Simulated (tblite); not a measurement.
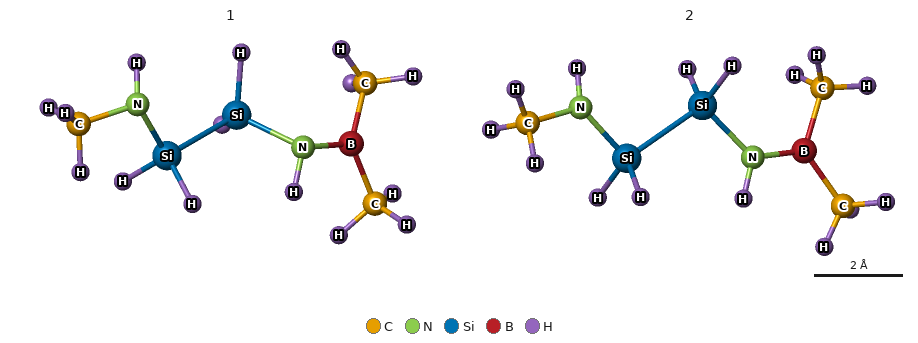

Two geometries of C3H15BN2Si2, drawn at one scale. One is the start of a relaxation, the other its converged end. A ball-and-stick model, seen from a free direction.

Theory: GFN2-xTB geometry optimisation, gas phase (tblite). 

### Which geometry has the lower energy?

Structure 2 is the relaxed one. The atom that moves furthest after the best rigid fit is an H atom (1.45 Å). By element the largest moves are H 1.45 Å, N 0.67 Å, Si 0.53 Å, B 0.37 Å, C 0.23 Å. Some distances before and after: B–N 1.509 → 1.404 Å, N–Si 1.771 → 1.718 Å, H–N 1.059 → 1.008 Å, Si–Si 2.250 → 2.293 Å. Bond angles that change, for instance: Si–N–B 114.2° → 130.2°, C–N–Si 106.9° → 122.8°, Si–N–H 109.7° → 118.6°. Among other motions, groups turn about Si–Si by about 60°, B–C by about 40°, B–C by about 40°. After 228 geometry steps the energy has fallen by 29.0 kcal/mol.

Time and hardware: the GFN2-xTB geometry optimisation behind this (23 atoms in its input) took 1.8 s (wall time) on one thread of Arm Neoverse V2, with a peak memory of 0.19 GiB. The host was shared, so the time is rough.
